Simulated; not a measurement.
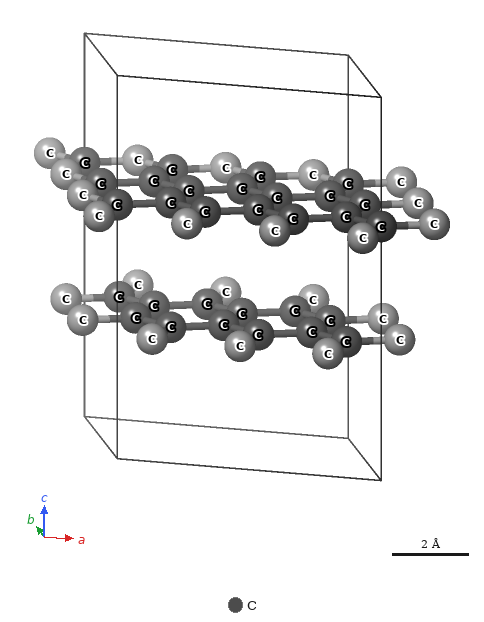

*The input geometry (ball-and-stick view of the 3 × 2 repeat of the cell, with the vacuum cut short, seen slightly off an axis; neighbours outside the cell are drawn fainter). An atom can appear more than once, as a periodic image.*

Near neighbours in the periodic cell (some may lie outside the picture): C has 3 C at 1.42 Å.

Geometry relaxation, with input and output: C

C (4 atoms in the cell), computed with DFT PBE+D3(BJ), scalar-relativistic, plane waves, PAW, no spin polarisation.

The structure was made by a generator, so it may or may not be a known phase.

## Input
```yaml
crystal:
  lattice:
    - [2.4652524683, -2.898e-07, 0.0]
    - [-1.2326259832, 2.1349714092, 0.0]
    - [0.0, 0.0, 31.1542096]
  atoms:
    - { symbol: C, position: [0.3333333333, 0.6666666667, 0.2346034001] }
    - { symbol: C, position: [0.6666666667, 0.3333333333, 0.2346215721] }
    - { symbol: C, position: [0.6666666667, 0.3333333333, 0.3431445162] }
    - { symbol: C, position: [0.0, 0.0, 0.3431725865] }
  periodic: [true, true, false]
basis:
  ecutwfc: 420
kpoints:
  mp_grid: { grid: [24, 24, 1] }
hamiltonian:
  xc: pbe
  dispersion: d3bj
scf:
  occupations: { method: gaussian, width: 0.1 }
output:
  forces: true
  stress: true
  eigenvalues: true
relax:
  adjacent_minimum: "off"
  f_tol: 0.01
  max_steps: 80
  cell: { stress_2d_tol: 0.02 }
```

Run on 1 thread of Intel Xeon @ 2.70GHz, 189 GiB of memory available, shared host.

Launch command:
```bash
dft run input.yaml --threads 1 --pin off --max-ram 2560MiB --backend cpu --events-out ev --progress --plain --runs-dir out
```

## The program's output
```
Warning: the atoms were moved onto the symmetric positions of the space group found under crystal.symmetry.tolerance 1.0e-5 (fractional; no operation is sought that the atoms, as they stand in a round, miss by more than twice it, and no atom is moved by as much as it), and the run uses the moved positions. Before a round's move an operation carried an atom to 1.54e-4 Å from where it should land, the largest such distance. Atom 0 (counting from 0) moved farthest, by 7.71e-5 Å; the longest move in fractions of the cell, of whichever atom, is 0.24 of the tolerance, in 1 round. To run the atoms as typed, lower crystal.symmetry.tolerance until the operations that they miss are no longer found, or set crystal.symmetry.detect: false (a key that needs symmetry detection or time reversal refuses this as the deck is read). The positions used, in the order of the run's atom list: position: [0.3333333333333333, 0.6666666666666666, 0.234600925525]; position: [0.6666666666666666, 0.3333333333333333, 0.234624046675]; position: [0.6666666666666666, 0.3333333333333333, 0.343146990775]; position: [2.3129646340972137e-18, 1.3877787809430044e-17, 0.34317011192499997]; The lattice was moved too: crystal.lattice keeps the space group found at crystal.symmetry.tolerance 1.0e-5 only nearly: the operation that it misses by the most changes a squared length by the fraction 2.26e-11. The run uses the lattice that is a stretch of the typed one, with no rotation, onto the one that keeps every operation to a double's rounding (on a very oblique basis the stretch itself rounds by more); the deck's lattice vector that moved farthest moved by 1.51e-11 Å. To run the lattice as typed, set crystal.symmetry.detect: false, as for the atoms. crystal.lattice made exact, in Å and degrees: [[2.4652524683057204, -2.897860501076167e-7, 0.0], [-1.232625983190779, 2.1349714091880707, 0.0], [0.0, 0.0, 31.1542096]]. Pasted over the deck's crystal.lattice, beside positions in fractional coordinates, it runs the same cell (given as lengths and angles, that cell in the form's own orientation, a rigid turn of the misfit's size from the one run here, for which a checkpoint.post_process_only pass over this run's state can be refused: where this run relaxes nothing, give such a pass this deck's own crystal.lattice, as typed; behind a relaxation, as crystal.lattice, the state's own cell, identity.cell in its checkpoint.json), and a matrix so pasted ends this notice, except on a very skew basis of the lattice, where the rounding of the pasted numbers themselves can read as a misfit: the cell is then moved again, and that move is told again. The lattice as run is in this notice's lattice.as_run_ang field (Run.prep()["deck_notices"] in Python, the deck_notice line of an events file, deck_notices of dft run --dry-run=json, or deck_notices in record.json in the deck's checkpoint.write directory).
Engine: dft, x86_64-unknown-linux-gnu
Pseudopotentials: kind: paw
Pseudopotential: C, paw, valence charge 4, recommended cutoff 420 eV (normal), C.paw
Functional definition: PBE
  parameter kappa = 0.804
  parameter beta = 0.06672455060314922
  exchange = pbe_x(kappa = kappa, mu = beta*pi^2/3)
  correlation = pbe_c(beta = beta)
Crystal: 4 atoms, lattice volume = 163.972 Å³
Basis set: ecut = 420 eV, 3087 PW (Γ), exchange–correlation on 36×36×432 points (8 copies of the dense FFT grid, shifted against one another)
Bands: 12, of which v1, the nominal top of the filled ones, is band 8 counted from 1 (7 counted from 0)
Symmetry: 12 space group operations
Space group: P-3m1 (ITA 164), of the structure as read, at distance tolerance 5.5e-5 Å
k-points: 61 of 576
Non-local potential: C, projectors of the file, l = 0: 2, l = 1: 2, l = 2: 1
PAW form: soft (Blöchl's): semilocal exchange-correlation on the pseudo side does not see the compensation charge
PAW one-centre angular grid: C, 110 points (default); XC on 64 Gauss nodes
Initial density: superposition of atomic densities (neutral atoms: chi_scale 0, normalization atom), corrected by the library's trained network
Initial wavefunctions: pseudopotential atomic-orbital guess
Functional: x = pbe(κ = 0.804, μ = 0.2195149727645171), c = pbe(β = 0.06672455060314922)
SCF iter   1: F=—  HF=-1004.221846 eV  |F-HF|=—  |Δ(HF+E_count)|=         —  Δρ=1.60e-3  dr2=5.34e-3  ethr=1.77e-3  ⟨swp⟩=9.3  Hψ=6623  notcnv=0
preconditioner: auto → LDOS  [metal: Δε(μ)=0.000 eV  Ē_g=14.915 eV  σ=0.100 eV  W_gap=0.00  n_scr=18 (ndim 8)  ℏωp=11.6 eV  f_vac=0.761  D(μ)=0.08/eV (n_scr^D=2)  β→1.0]
SCF iter   2: F=—  HF=-1004.223525 eV  |F-HF|=—  |Δ(HF+E_count)|=   1.68e-3  Δρ=8.76e-4  dr2=5.01e-3  ethr=3.34e-5  ⟨swp⟩=3.6  Hψ=2397  notcnv=0
SCF iter   3: F=—  HF=-1004.222116 eV  |F-HF|=—  |Δ(HF+E_count)|=   1.41e-3  Δρ=3.23e-4  dr2=6.59e-4  ethr=3.13e-5  ⟨swp⟩=3.0  Hψ=1524  notcnv=0
SCF iter   4: F=—  HF=-1004.221991 eV  |F-HF|=—  |Δ(HF+E_count)|=   1.24e-4  Δρ=8.45e-5  dr2=1.52e-5  ethr=4.12e-6  ⟨swp⟩=3.0  Hψ=1318  notcnv=0
SCF iter   5: F=—  HF=-1004.222053 eV  |F-HF|=—  |Δ(HF+E_count)|=   6.16e-5  Δρ=1.72e-5  dr2=4.89e-7  ethr=9.48e-8  ⟨swp⟩=2.9  Hψ=1546  notcnv=0
iter 6 did not close the SCF: its close was put off until two iterations running show no level that it waits for move by more than its bar (scf_convergence_deferred on its scf_iter line)
SCF iter   6: F=-1004.222053 eV  HF=-1004.222053 eV  |F-HF|=3.52e-8  |Δ(HF+E_count)|=   2.07e-7  Δρ=5.51e-6  dr2=4.24e-8  ethr=6.25e-10  ⟨swp⟩=15.0  Hψ=5783  notcnv=0
iter 7 did not close the SCF: its close was put off until two iterations running show no level that it waits for move by more than its bar (scf_convergence_deferred on its scf_iter line)
SCF iter   7: F=-1004.222053 eV  HF=-1004.222053 eV  |F-HF|=5.69e-9  |Δ(HF+E_count)|=   4.49e-8  Δρ=1.45e-6  dr2=1.67e-9  ethr=2.65e-10  ⟨swp⟩=6.2  Hψ=3977  notcnv=0
iter 8 did not close the SCF: its close was put off until two iterations running show no level that it waits for move by more than its bar (scf_convergence_deferred on its scf_iter line)
SCF iter   8: F=-1004.222053 eV  HF=-1004.222053 eV  |F-HF|=5.29e-11  |Δ(HF+E_count)|=   5.93e-9  Δρ=1.17e-7  dr2=1.39e-11  ethr=1.05e-11  ⟨swp⟩=2.9  Hψ=2988  notcnv=0
SCF iter   9: F=-1004.222053 eV  HF=-1004.222053 eV  |F-HF|=3.64e-12  |Δ(HF+E_count)|=  7.73e-11  Δρ=2.24e-8  dr2=5.84e-13  ethr=1.00e-12  ⟨swp⟩=2.1  Hψ=2137  notcnv=0
SCF 1 converged in 9 iterations: F = -1004.222053 eV  dr2 = 5.84e-13
  greatest PAW one-centre occupation: 0.673 electrons in one spin orbital (limit 2), on the C atom at site 2 (counted from 0), in its partial waves of l = 0
relax step   1: F+E_penalty+E_count = -1004.22205312 eV  Δ(F+E_penalty+E_count) = +0.000e0 eV  max|allowed force component| = 8.503e-3 eV/Å  Δτ_max = 0.0000 Å  P = +0.012 N/m  Ω = 163.972 Å³  fix = [c, alpha, beta]  reactions: c +0.000 N/m  (9 SCF iters, dr2 threshold 1.00e-7 eV, accepted)
Initial density: handed on by an earlier stage of this run
Initial wavefunctions: pseudopotential atomic-orbital guess (no wavefunctions were taken with the density)
iter 1 solved again at ethr=3.35e-7 eV; its pass at ethr=3.10e-3 eV (dr2=5.35e-5 eV) is discarded
SCF iter   1: F=—  HF=-1004.222023 eV  |F-HF|=—  |Δ(HF+E_count)|=         —  Δρ=5.40e-7  dr2=1.62e-10  ethr=3.35e-7  ⟨swp⟩=5.2  Hψ=9847  notcnv=0
eigensolver tolerance schedule: the retry pair's looser diagonalisation over-reported the residual by 329904.66 of it (diagonalisation noise at an unbounded share of the residual, at the tolerance the schedule requests for it); recorded, not acted on — ethr = c·dr2/N_el stays at c = 1.0e-1
preconditioner: auto → LDOS  [metal: Δε(μ)=0.331 eV  Ē_g=14.854 eV  σ=0.100 eV  W_gap=0.50  n_scr=18 (ndim 8)  ℏωp=11.6 eV  f_vac=0.762  D(μ)=0.08/eV (n_scr^D=2)  β→1.0]
SCF iter   2: F=—  HF=-1004.222053 eV  |F-HF|=—  |Δ(HF+E_count)|=   3.02e-5  Δρ=5.71e-7  dr2=2.44e-10  ethr=1.01e-12  ⟨swp⟩=6.2  Hψ=2932  notcnv=0
SCF iter   3: F=—  HF=-1004.222053 eV  |F-HF|=—  |Δ(HF+E_count)|=  3.50e-10  Δρ=2.88e-7  dr2=4.48e-11  ethr=1.01e-12  ⟨swp⟩=3.0  Hψ=1259  notcnv=0
SCF iter   4: F=—  HF=-1004.222053 eV  |F-HF|=—  |Δ(HF+E_count)|=  7.94e-11  Δρ=2.01e-7  dr2=2.33e-11  ethr=1.00e-12  ⟨swp⟩=1.3  Hψ=766  notcnv=0
SCF iter   5: F=—  HF=-1004.222053 eV  |F-HF|=—  |Δ(HF+E_count)|=  4.35e-11  Δρ=1.53e-7  dr2=1.35e-11  ethr=1.00e-12  ⟨swp⟩=1.9  Hψ=898  notcnv=0
SCF iter   6: F=-1004.222053 eV  HF=-1004.222053 eV  |F-HF|=5.46e-12  |Δ(HF+E_count)|=  2.44e-11  Δρ=6.72e-8  dr2=2.51e-12  ethr=1.00e-12  ⟨swp⟩=11.3  Hψ=5599  notcnv=0
SCF 2 converged in 6 iterations: F = -1004.222053 eV  dr2 = 2.51e-12
relax step   2: F+E_penalty+E_count = -1004.22205312 eV  Δ(F+E_penalty+E_count) = +1.728e-11 eV  max|allowed force component| = 8.502e-3 eV/Å  Δτ_max = 0.0000 Å  P = +0.012 N/m  Ω = 163.972 Å³  fix = [c, alpha, beta]  reactions: c +0.000 N/m  stress off target by 1.16e-2 N/m on what of the cell is left free  SCF on the basis re-selected at this cell (its energy is not comparable with the rows above)  (6 SCF iters)
```

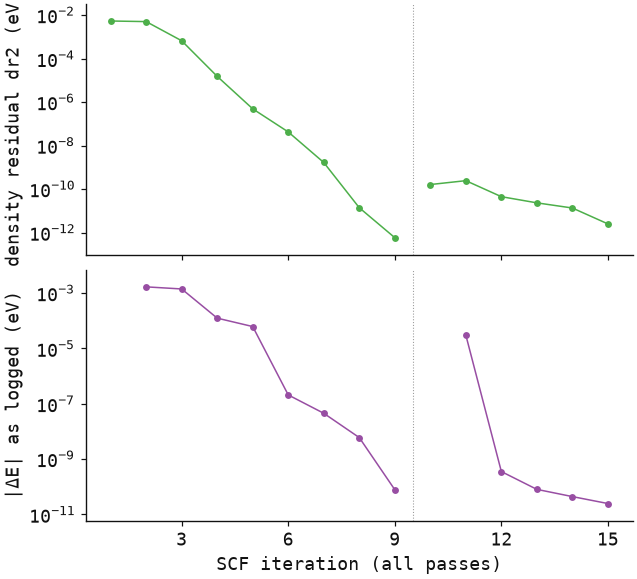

*Convergence of the self-consistent field: density residual dr2 and size of the energy change against the SCF iteration. The dotted lines part the SCF passes of the relaxation: geometry steps, rejected trials and re-solves on a re-selected basis.*

The passes take 9 and 6 iterations.

```
basis re-selected at this cell: Δ(F+E_penalty+E_count) = +1.728e-11 eV, ΔP = +0.000 N/m vs the last step (what re-selecting the basis moved, of the pressure what is left beyond the Pulay correction that the steps carried, after the strain that the cell walked since its last selection, with what the two solves' SCF thresholds leave and, on support functions, any second-order correction that the steps lacked; it is no measure of the basis error at this ecutwfc). This SCF's stress stands 1.16e-2 N/m from its target on what of the cell is left free (relax.cell.stress_2d_tol is 2.00e-2 N/m) and its largest allowed force component is 8.50e-3 eV/Å (relax.f_tol is 1.00e-2 eV/Å): within both
SCF converged after 6 iterations
Free energy (F): -1004.222053 eV
Harris-Foulkes:  -1004.222053 eV  (|F-HF|=5.46e-12)
Internal energy: -1004.221661 eV  (E = F + TS)
E sigma→0 (E₀):  -1004.221857 eV
Entropy (-TS):   -0.000392 eV (-0.098 meV/atom)
Fermi energy:    -4.276698 eV
--- Per-component energies (eV) ---
  E_band       = -214.634882
  E_kinetic    = 363.549541
  E_local      = -26034.168604  (includes V_loc(G=0)·N_el)
  E_nonlocal   = 109.195171
  E_hartree    = 12805.833041
  E_xc         = -191.966390
  E_vxc        = -237.665248  (∫ρ·V_xc dr)
  E_paw        = -397.374129  (= ΣΔE_a)
  E_vpaw       = -27.211929  (= ΣTr[D̂ρ^β])
  E_aug_tail   = 0.000030  (compensation charges beyond the density's cutoff)
  E_ewald      = 12341.185816
  E_disp       = -0.476136  (pairwise vdW)
  E_smearing   = -0.000392  (= −TS)
  E_closure    = 0.000000  (closes the sum)
  Σ components = -1004.222053   (vs F -1004.222053, Δ=0.00e0)
--- Forces (eV/Å), atoms counted from 1 ---
  atom   1  C      0.00000000    -0.00000000     0.00114892
  atom   2  C      0.00000000     0.00000000    -0.00850197
  atom   3  C     -0.00000000    -0.00000000     0.00850197
  atom   4  C     -0.00000000     0.00000000    -0.00114892
  max |Σ_I F_I| component: 1.30e-18 eV/Å
--- 2D stress c σ (N/m, compression-positive) ---
        0.011610      -0.000000       0.000000
       -0.000000       0.011610       0.000000
        0.000000       0.000000       0.000000
  P = ½ c Tr σ = 0.0116 N/m
--- Band table (eV; the first three rows and the last of 61) ---
  k-point 0: bands = ["-23.8627", "-23.7211", "-12.3483", "-11.4128", "-7.3095", "-7.3095", "-7.3014", "-7.3014", "-0.8466 (-0.8469°)", "-0.4906 (-0.4929°)", "0.4253", "0.5541"]
  k-point 1: bands = ["-23.8215", "-23.6803", "-12.2985", "-11.3646", "-7.4801", "-7.4699", "-7.3998", "-7.3901", "-0.7913 (-0.7917°)", "-0.4346 (-0.4369°)", "0.4819", "0.6110"]
  k-point 2: bands = ["-23.6980", "-23.5579", "-12.1494", "-11.2201", "-7.9655", "-7.9500", "-7.6512", "-7.6384", "-0.6257 (-0.6260°)", "-0.2667 (-0.2690°)", "0.6519", "0.7815"]
  k-point 60: bands = ["-16.9144", "-16.8676", "-16.8676", "-16.8254", "-14.8348", "-14.8348", "-4.5900", "-4.2767", "-4.2767", "-3.9458", "6.3062", "6.3062"]
  ° read free of the cell's end (the report's vacuum.weakly_bound_levels)
--- Relaxed structure (1 steps of the walk, 1 accepted, 1 SCFs on fresh bases) ---
  F+E_penalty+E_count = -1004.22205312 eV   max|allowed force component| = 8.502e-3 eV/Å   (the final SCF, on the basis selected at the relaxed cell)
  cell:  # Å, volume = 163.9722 Å³
    - [2.4652524683057204, -2.897860501076167e-7, 0.0]
    - [-1.232625983190779, 2.1349714091880707, 0.0]
    - [0.0, 0.0, 31.1542096]
  atoms:
    - { symbol: C, position: [0.3333333333333333, 0.6666666666666666, 0.23460092552499998] }
    - { symbol: C, position: [0.6666666666666666, 0.33333333333333326, 0.23462404667499998] }
    - { symbol: C, position: [0.6666666666666666, 0.33333333333333326, 0.34314699077499994] }
    - { symbol: C, position: [2.3129646340972122e-18, 1.3877787809430044e-17, 0.34317011192499997] }
```

## Trajectory as extended XYZ (Å, eV, eV/Å), 2 frames, from step=1 to step=2
```
4
Lattice="2.4653 0.0000 0.0000 -1.2326 2.1350 0.0000 0.0000 0.0000 31.1542" Properties=species:S:1:pos:R:3:forces:R:3 step=1 energy=-1004.22205
C     0.0000    1.4233    7.3088    0.0000   0.0000   0.0011
C     1.2326    0.7117    7.3095    0.0000   0.0000  -0.0085
C     1.2326    0.7117   10.6905    0.0000   0.0000   0.0085
C     0.0000    0.0000   10.6912    0.0000   0.0000  -0.0011
4
Lattice="2.4653 0.0000 0.0000 -1.2326 2.1350 0.0000 0.0000 0.0000 31.1542" Properties=species:S:1:pos:R:3:forces:R:3 step=2 energy=-1004.22205
C     0.0000    1.4233    7.3088    0.0000   0.0000   0.0011
C     1.2326    0.7117    7.3095    0.0000   0.0000  -0.0085
C     1.2326    0.7117   10.6905    0.0000   0.0000   0.0085
C     0.0000    0.0000   10.6912    0.0000   0.0000  -0.0011
```

## Results in brief

| quantity | value |
| --- | --- |
| outcome | converged |
| electrons treated | 16 |
| free energy | −1004.2221 eV |
| Fermi energy | −4.277 eV |
| gap on the k-point mesh | none (metallic) |
| final volume | 163.97 Å³ |
| largest force (length of the vector) at the end | 0.009 eV/Å |
| wall time | 18 s |
| peak memory | 0.48 GiB |

## Notes

The program warns: the structure was made exactly symmetric.
